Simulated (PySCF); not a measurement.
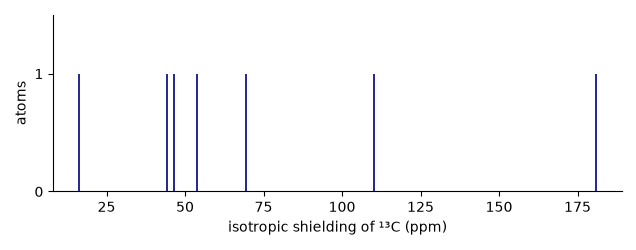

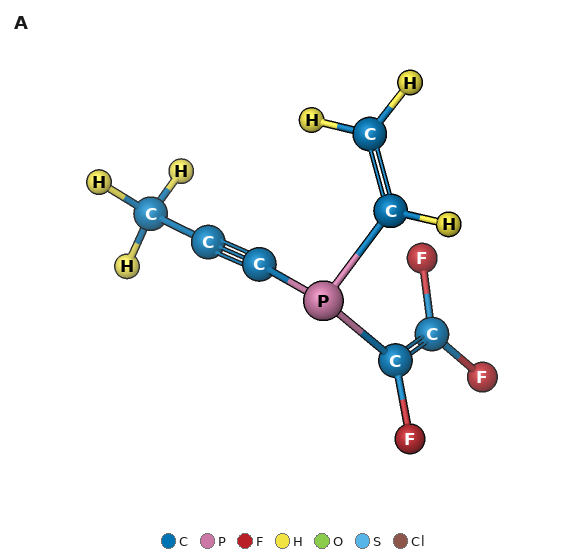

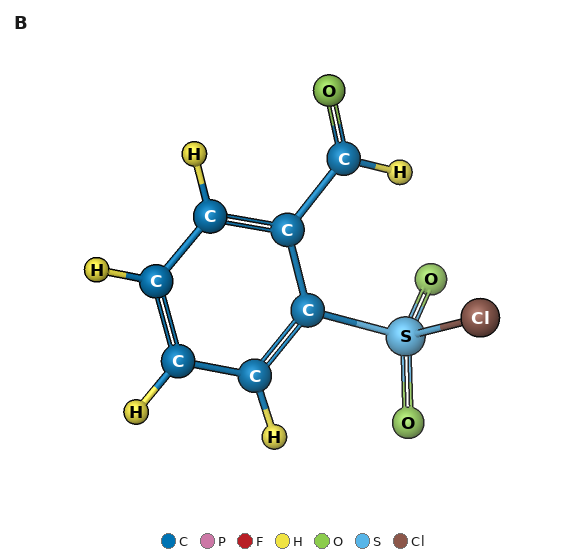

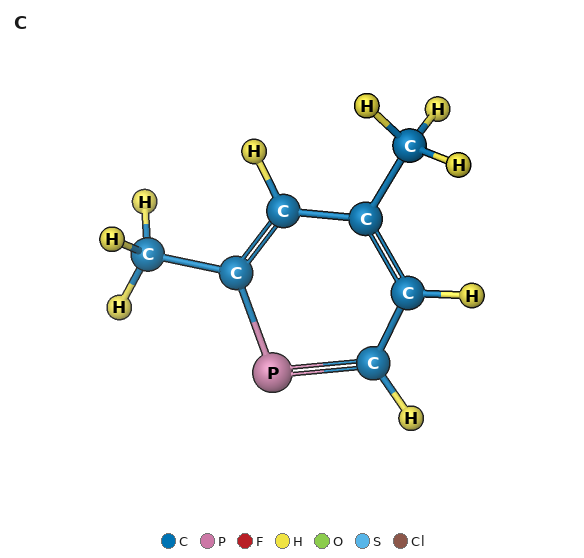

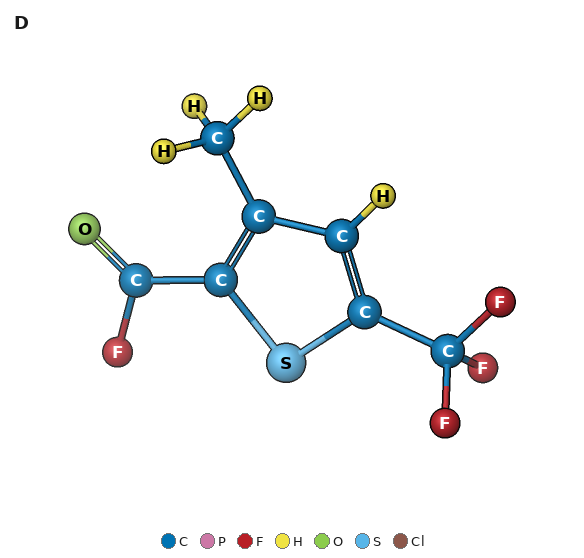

The sticks are computed shieldings of one of the molecules, for one fixed geometry (GFN2-xTB) with near-equal lines merged to their mean. Low shielding means a high chemical shift. Method: GIAO PBE0/pcSseg-1 NMR shielding, non-relativistic, gas phase (PySCF 2.14.0).

**Match the spectrum to a structure.**

A, `C=CP(C#CC)C(F)=C(F)F`. Its 7 C atoms give lines at 16.2, 44.3, 46.4, 53.9, 69.6, 110.2, 180.8 ppm.

The geometry is semi-empirical. Around P such bond lengths and angles can be off by a tenth of an ångström or more and by several degrees, and values that hang on the shape move with them.

Time and hardware: 4 timed runs behind this (PBE0/pcSseg-1 NMR shielding; inputs of 17 atoms) needed 1.7 to 2.7 min of wall time each, on one thread (processor not recorded).
